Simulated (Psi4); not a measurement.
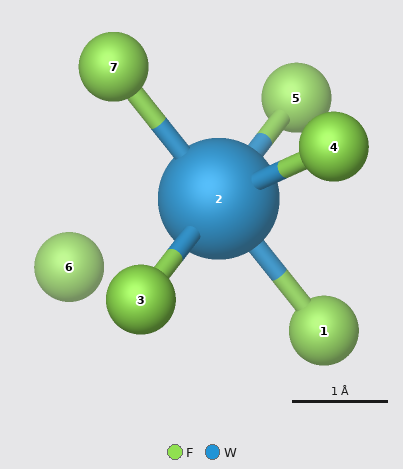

**Figure 1.** The structure (ball-and-stick view, seen at a tilt; atoms are numbered from 1 in the order of the input). Sticks mark near contacts.

Single-point calculation of WF$_{6}$ (part 1 of 2)

WF$_{6}$, computed with PBE/def2-SVP, UKS, dispersion D3(BJ), core potentials def2 (Psi4 1.11).

Log:
```
=> Loading Basis Set <=

    Name: DEF2-SVP
    Role: ORBITAL
    Keyword: BASIS

    !!!  WARNING: ECP capability is in beta. Please check occupations closely.  !!!

         ---------------------------------------------------------
                                   SCF
                              UHF Reference
                        1 Threads,   1525 MiB Core
         ---------------------------------------------------------

  ==> Geometry <==

    Molecular point group: c1
    Full point group: C1

    Geometry (in Bohr), charge = 0, multiplicity = 1:

       Center              X                  Y                   Z               Mass
    ------------   -----------------  -----------------  -----------------  -----------------
         F           -1.973887381738    -0.294516513506    -2.833085098308    18.998403162730
         W            0.015219448262    -0.064291173506    -0.005374518308   183.950930920000
         F           -2.706307431738    -0.871355403506     1.981464631692    18.998403162730
         F            0.801799048262    -3.426945433506    -0.287359448308    18.998403162730
         F            2.740393488262     0.741393556494    -1.987716118308    18.998403162730
         F           -1.017408171738     4.304904916494     0.359289711692    18.998403162730
         F            2.008049028262     0.169014416494     2.819444781692    18.998403162730

  Running in c1 symmetry.

  Rotational constants: A =      0.06598  B =      0.05635  C =      0.05635 [cm^-1]
  Rotational constants: A =   1978.14658  B =   1689.18512  C =   1689.18167 [MHz]
  Nuclear repulsion =  432.593786258216198

  Charge       = 0
  Multiplicity = 1
  Electrons    = 68
  Nalpha       = 34
  Nbeta        = 34

  ==> Algorithm <==

  SCF Algorithm Type is DF.
  DIIS enabled.
  MOM disabled.
  Fractional occupation disabled.
  Guess Type is SAD.
  Energy threshold   = 1.00e-06
  Density threshold  = 1.00e-06
  Integral threshold = 1.00e-12

  ==> Primary Basis <==

  Basis Set: DEF2-SVP
    Blend: DEF2-SVP
    Number of shells: 48
    Number of basis functions: 116
    Number of Cartesian functions: 127
    Spherical Harmonics?: true
    Max angular momentum: 3

  Core potential: DEF2-SVP
    Number of shells: 4
    Number of ECP primitives: 10
    Number of ECP core electrons: 60
    Max angular momentum: 3

   => Loading Basis Set <=

    Name: (DEF2-SVP AUX)
    Role: JKFIT
    Keyword: DF_BASIS_SCF

  ==> Integral Setup <==

  DFHelper Memory: AOs need 0.073 GiB; user supplied 1.118 GiB.
  SCF_SUBTYPE=INCORE selected. In-core MEM_DF algorithm will be used.
  Using in-core AOs.

  ==> MemDFJK: Density-Fitted J/K Matrices <==

    J tasked:                   Yes
    K tasked:                   Yes
    wK tasked:                   No
    Memory [MiB]:              1144
    Algorithm:                 Core
    Schwarz Cutoff:           1E-12
    Mask sparsity (%):       5.2319
    Fitting Condition:        1E-10

   => Auxiliary Basis Set <=

  Basis Set: (DEF2-SVP AUX)
    Blend: DEF2-UNIVERSAL-JKFIT
    Number of shells: 195
    Number of basis functions: 689
    Number of Cartesian functions: 899
    Spherical Harmonics?: true
    Max angular momentum: 6

  Minimum eigenvalue in the overlap matrix is 9.5699183747E-03.
  Reciprocal condition number of the overlap matrix is 2.4294481737E-03.
    Using symmetric orthogonalization.

  ==> Pre-Iterations <==

  SCF Guess: Superposition of Atomic Densities via on-the-fly atomic UHF (no occupation information).

   -------------------------
    Irrep   Nso     Nmo
   -------------------------
     A        116     116
   -------------------------
    Total     116     116
   -------------------------

  ==> Iterations <==

                           Total Energy        Delta E     RMS |[F,P]|

   @DF-UHF iter SAD:  -660.12948675341408   -6.60129e+02   0.00000e+00
  Mixing beta HOMO/LUMO orbitals (34,35)
   @DF-UHF iter   1:  -662.02541713180267   -1.89593e+00   1.03357e-02 DIIS/ADIIS
   @DF-UHF iter   2:  -660.68958371836914    1.33583e+00   1.91038e-02 DIIS/ADIIS
   @DF-UHF iter   3:  -661.31624327516772   -6.26660e-01   1.62136e-02 DIIS/ADIIS
   @DF-UHF iter   4:  -662.58103026972856   -1.26479e+00   2.46967e-03 DIIS/ADIIS
   @DF-UHF iter   5:  -662.61896795808457   -3.79377e-02   6.85554e-04 DIIS/ADIIS
   @DF-UHF iter   6:  -662.62400578037227   -5.03782e-03   3.31675e-04 DIIS/ADIIS
   @DF-UHF iter   7:  -662.62647274967321   -2.46697e-03   1.87424e-04 DIIS/ADIIS
   @DF-UHF iter   8:  -662.62754483289814   -1.07208e-03   7.84000e-05 DIIS
   @DF-UHF iter   9:  -662.62776887071436   -2.24038e-04   2.79725e-05 DIIS
   @DF-UHF iter  10:  -662.62778359200047   -1.47213e-05   1.30812e-05 DIIS
   @DF-UHF iter  11:  -662.62778625726844   -2.66527e-06   7.28211e-06 DIIS
   @DF-UHF iter  12:  -662.62778787643322   -1.61916e-06   4.28982e-06 DIIS
   @DF-UHF iter  13:  -662.62778882779844   -9.51365e-07   2.61801e-06 DIIS
   @DF-UHF iter  14:  -662.62778926911915   -4.41321e-07   1.46579e-06 DIIS
   @DF-UHF iter  15:  -662.62778941530394   -1.46185e-07   7.38829e-07 DIIS
  Energy and wave function converged.

    Wavefunction stable under totally symmetric rotations.
    Lowest totally symmetric eigenvalue: 0.099985
    Lowest UHF->UHF stability eigenvalues:
       A 0.099985

    Stability analysis over.

  ==> Post-Iterations <==

   @Spin Contamination Metric:   5.405764369E-08
   @S^2 Expected:                0.000000000E+00
   @S^2 Observed:                5.405764369E-08
   @S   Expected:                0.000000000E+00
   @S   Observed:                0.000000000E+00

    Orbital Energies [Eh]
    ---------------------

    Alpha Occupied:

       1A    -26.415140     2A    -26.398598     3A    -26.398538
       4A    -26.398439     5A    -26.398415     6A    -26.227539
       7A     -3.840246     8A     -2.311054     9A     -2.311051
      10A     -2.295817    11A     -1.672670    12A     -1.668365
      13A     -1.655352    14A     -1.617200    15A     -1.617182
      16A     -1.438635    17A     -0.880308    18A     -0.858894
      19A     -0.839968    20A     -0.824318    21A     -0.824279
      22A     -0.811032    23A     -0.754722    24A     -0.754720
      25A     -0.751521    26A     -0.735791    27A     -0.735788
      28A     -0.735281    29A     -0.729354    30A     -0.729323
      31A     -0.712603    32A     -0.568082    33A     -0.568077
      34A     -0.567762

    Alpha Virtual:

      35A     -0.116655    36A     -0.116643    37A     -0.101550
      38A      0.021754    39A      0.101607    40A      0.127077
      41A      0.131897    42A      0.131901    43A      0.147519
      44A      0.343745    45A      0.388532    46A      0.388565
      47A      0.390975    48A      0.429122    49A      0.451059
      50A      0.748483    51A      0.748502    52A      0.776536
      53A      0.958961    54A      1.002792    55A      1.002806
      56A      1.021918    57A      1.187837    58A      1.313025
      59A      1.394601    60A      1.394614    61A      1.473380
      62A      1.477398    63A      1.488026    64A      1.488027
      65A      1.524049    66A      1.524093    67A      1.548108
      68A      1.561365    69A      1.567953    70A      1.567987
      71A      1.610413    72A      1.619673    73A      1.646847
      74A      1.666161    75A      1.666215    76A      1.762632
      77A      1.788131    78A      1.788248    79A      1.977559
      80A      1.993254    81A      2.054149    82A      2.118141
      83A      2.118191    84A      2.537580    85A      3.298490
      86A      3.323389    87A      3.323456    88A      3.331531
      89A      3.332113    90A      3.338641    91A      3.338643
      92A      3.339047    93A      3.362386    94A      3.362404
      95A      3.382391    96A      3.383465    97A      3.418542
      98A      3.421269    99A      3.487226   100A      3.487309
     101A      3.506626   102A      3.519492   103A      3.537749
     104A      3.543452   105A      3.544513   106A      3.544532
     107A      3.573964   108A      3.601127   109A      3.601573
     110A      3.601595   111A      3.626755   112A      3.945075
     113A      4.524934   114A      4.524976   115A     68.029295
     116A    575.667196

    Beta Occupied:

       1A    -26.415150     2A    -26.398590     3A    -26.398533
       4A    -26.398428     5A    -26.398414     6A    -26.227530
       7A     -3.840252     8A     -2.311062     9A     -2.311059
      10A     -2.295827    11A     -1.672657    12A     -1.668352
      13A     -1.655378    14A     -1.617178    15A     -1.617175
      16A     -1.438610    17A     -0.880303    18A     -0.858896
      19A     -0.839964    20A     -0.824319    21A     -0.824283
      22A     -0.811055    23A     -0.754715    24A     -0.754704
      25A     -0.751489    26A     -0.735779    27A     -0.735777
      28A     -0.735245    29A     -0.729360    30A     -0.729320
      31A     -0.712590    32A     -0.568086    33A     -0.568084
      34A     -0.567686

    Beta Virtual:

      35A     -0.116662    36A     -0.116644    37A     -0.101555
      38A      0.021744    39A      0.101607    40A      0.127076
      41A      0.131897    42A      0.131899    43A      0.147521
      44A      0.343747    45A      0.388531    46A      0.388563
      47A      0.390976    48A      0.429122    49A      0.451058
      50A      0.748479    51A      0.748495    52A      0.776534
      53A      0.958954    54A      1.002788    55A      1.002797
      56A      1.021917    57A      1.187834    58A      1.313021
      59A      1.394605    60A      1.394615    61A      1.473384
      62A      1.477408    63A      1.488024    64A      1.488029
      65A      1.524048    66A      1.524098    67A      1.548114
      68A      1.561368    69A      1.567951    70A      1.567987
      71A      1.610417    72A      1.619667    73A      1.646862
      74A      1.666162    75A      1.666218    76A      1.762637
      77A      1.788138    78A      1.788249    79A      1.977557
      80A      1.993258    81A      2.054162    82A      2.118142
      83A      2.118191    84A      2.537582    85A      3.298493
      86A      3.323397    87A      3.323458    88A      3.331525
      89A      3.332110    90A      3.338645    91A      3.338652
      92A      3.339054    93A      3.362391    94A      3.362412
      95A      3.382393    96A      3.383472    97A      3.418543
      98A      3.421277    99A      3.487219   100A      3.487301
     101A      3.506631   102A      3.519504   103A      3.537748
     104A      3.543451   105A      3.544530   106A      3.544550
     107A      3.573971   108A      3.601133   109A      3.601579
     110A      3.601596   111A      3.626764   112A      3.945069
     113A      4.524941   114A      4.524978   115A     68.029295
     116A    575.667195

    Final Occupation by Irrep:
              A
    DOCC [    34 ]
    SOCC [     0 ]
    NA   [    34 ]
    NB   [    34 ]

  @DF-UHF Final Energy:  -662.62778941530394

   => Energetics <=

    Nuclear Repulsion Energy =            432.5937862582161983
    One-Electron Energy =               -1806.3512295525265472
    Two-Electron Energy =                 711.1296538790064687
    Total Energy =                       -662.6277894153039369

  UHF NO Occupations:
  HONO-2 :   32  A 2.0000000
  HONO-1 :   33  A 2.0000000
  HONO-0 :   34  A 2.0000000
  LUNO+0 :   35  A 0.0000000
  LUNO+1 :   36  A 0.0000000
  LUNO+2 :   37  A 0.0000000
  LUNO+3 :   38  A 0.0000000

Computation Completed

Properties will be evaluated at   0.000000,   0.000000,   0.000000 [a0]

Properties computed using the SCF density matrix

 Multipole Moments:

 ------------------------------------------------------------------------------------
     Multipole            Electronic (a.u.)      Nuclear  (a.u.)        Total (a.u.)
 ------------------------------------------------------------------------------------

 L = 1.  Multiply by 2.5417464519 to convert [e a0] to [Debye]
 Dipole X            :          1.4291139           -1.1131805            0.3159334
 Dipole Y            :         -6.0398478            4.7023834           -1.3374644
 Dipole Z            :         -0.5048572            0.3931029           -0.1117543
 Magnitude           :                                                    1.3788089

 ------------------------------------------------------------------------------------

	total time  =          6 seconds =       0.10 minutes

   => Loading Basis Set <=

    Name: DEF2-SVP
    Role: ORBITAL
    Keyword: BASIS

    !!!  WARNING: ECP capability is in beta. Please check occupations closely.  !!!

   => PBE-D3(BJ): Empirical Dispersion <=

        s6 =       1.000000
        s8 =       0.787500
        a1 =       0.428900
        a2 =       4.440700

         ---------------------------------------------------------
                                   SCF
                              UKS Reference
                        1 Threads,   1525 MiB Core
         ---------------------------------------------------------

  ==> Geometry <==

    Molecular point group: c1
    Full point group: C1

    Geometry (in Bohr), charge = 0, multiplicity = 1:

       Center              X                  Y                   Z               Mass
    ------------   -----------------  -----------------  -----------------  -----------------
         F           -1.973887381738    -0.294516513506    -2.833085098308    18.998403162730
         W            0.015219448262    -0.064291173506    -0.005374518308   183.950930920000
         F           -2.706307431738    -0.871355403506     1.981464631692    18.998403162730
         F            0.801799048262    -3.426945433506    -0.287359448308    18.998403162730
         F            2.740393488262     0.741393556494    -1.987716118308    18.998403162730
         F           -1.017408171738     4.304904916494     0.359289711692    18.998403162730
         F            2.008049028262     0.169014416494     2.819444781692    18.998403162730

  Running in c1 symmetry.
```

Cost: the Psi4 run behind this (7 atoms in its input) needed 16 s of wall time on one thread of AMD EPYC 9R45 (Zen 5). The host was shared, so the time is rough.
